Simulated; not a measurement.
C3H5NSi (SMILES [SiH3]C=C1C=N1)

```xyz
10

Si   -1.5682   -0.4457    0.2276
C     0.1777   -0.3337    0.8115
C     1.1227    0.2069    0.0607
C     1.7428    0.8235   -1.0141
N     2.5151    0.5486   -0.0350
H    -2.5009    0.2823    1.1316
H    -2.0388   -1.8568    0.1589
H    -1.6557    0.1535   -1.1321
H     0.4732   -0.7096    1.7875
H     1.8154    1.2799   -1.9937
```

Geometry: PBE0-D4/def2-TZVP.

The calculation used RKS PBE0-D4/def2-TZVPP.

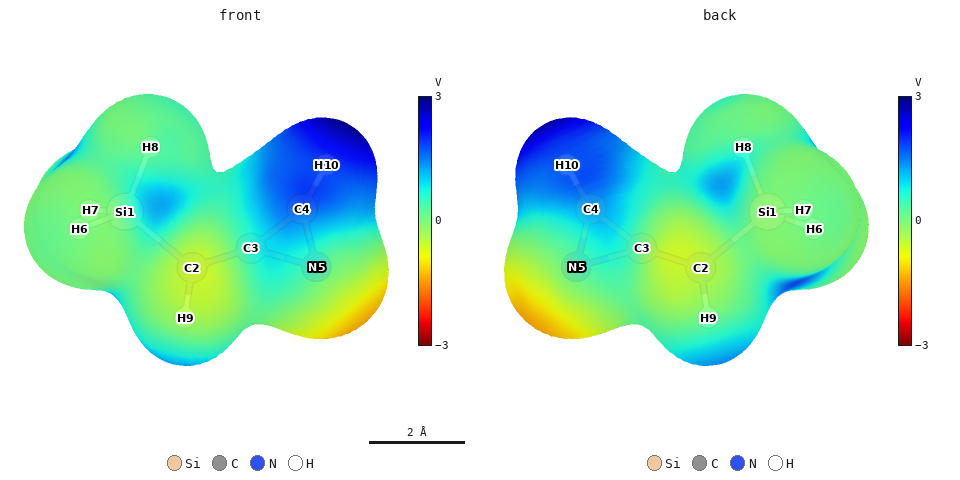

Figure 1. The electrostatic potential painted on the density surface at 0.004 e/bohr³, seen from the front and from behind; the colour scale runs from red (negative) to blue (positive).

Which sites attract a positive test charge, and which a negative one?

Answer. A positive charge is drawn to the negative regions and a negative charge to the positive ones. The most negative region (about −1.4 V, or −32 kcal/mol for a unit charge) lies over N5, the most positive (about +2.8 V, or +65 kcal/mol for a unit charge) over H10. N5 is a likely acceptor of a hydrogen bond.

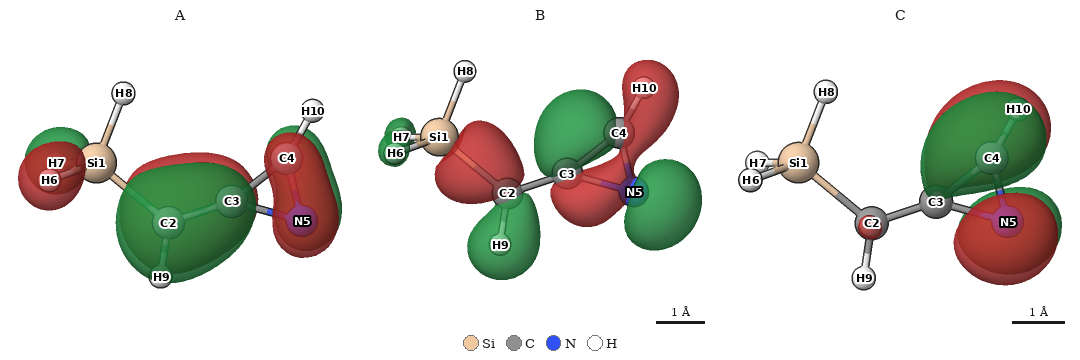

Figure 2. Three frontier orbitals at ±0.1 Å⁻³ᐟ² (green and red are the two phases), in no order.

Order the three orbitals by energy and name them.

Answer. B is the HOMO−1 (−8.31 eV). By Hirshfeld shares it lies mainly on N5 (about 35 %), C3 (about 15 %), C4 (about 15 %), C2 (about 15 %) and Si1 (about 10 %). A is the HOMO (−7.09 eV). By Hirshfeld shares it lies mainly on C2 (about 40 %), C3 (about 20 %), N5 (about 10 %) and C4 (about 5 %). C is the LUMO (−1.58 eV). Its weight (Hirshfeld) is mainly on C4 (about 40 %), N5 (about 40 %), C3 (about 10 %) and H10 (about 5 %); π-antibonding (π*) across C4–N5.

What is the HOMO–LUMO gap?

Answer. 5.51 eV between the orbital energies.

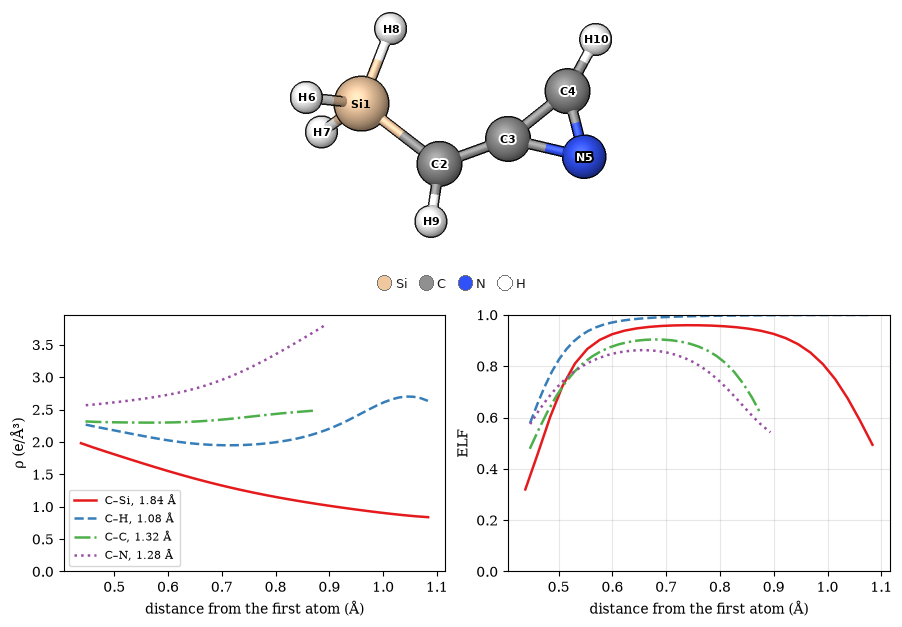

Figure 3. Total electron density and ELF along straight lines between neighbouring atoms. The curves leave out the atomic cores. The structure is drawn too.

Compare the contacts.

Answer. C–Si (1.84 Å): ρ is about 0.99 e/Å³ halfway; the ELF peaks at about 0.95 between the atoms; localised, covalent bonding.
C–H (1.08 Å): ρ is about 2.1 e/Å³ halfway; the ELF climbs to about 1 towards the hydrogen, as it does in any bond to H (a covalent bond by its length).
C–C (1.32 Å): ρ is about 2.3 e/Å³ halfway; the ELF peaks at about 0.90 between the atoms: a short, multiple covalent bond.
C–N (1.28 Å): ρ at the midpoint is about 2.8 e/Å³; the ELF peaks at about 0.85 between the atoms: a covalent bond.

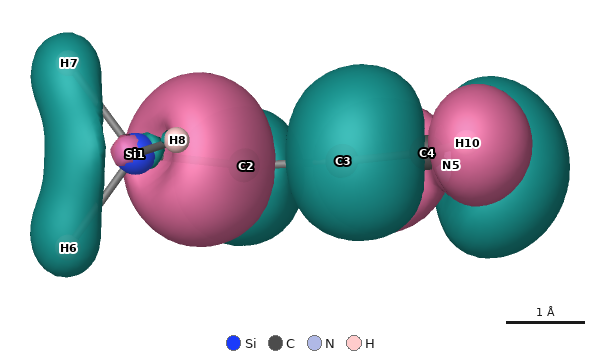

Figure 4. The HOMO−1 at ±0.08 Å⁻³ᐟ² (teal and pink are the two phases), seen from one side.

Describe this orbital and give its energy.

Answer. Its weight (Hirshfeld) is mainly on N5 (about 35 %), C3 (about 15 %), C4 (about 15 %), C2 (about 15 %) and Si1 (about 10 %). Its energy is −8.31 eV.

Timing: the PBE0-D4/def2-TZVPP single point behind this (10 atoms in its input) took 4.3 s of wall time on 2 threads of Arm Neoverse V1. Launch command: `dft run in.yaml --threads 2 --pin off --events-out ev --progress --plain --max-ram 4352MiB`. The host was shared, so the time is rough. The program was a development build.
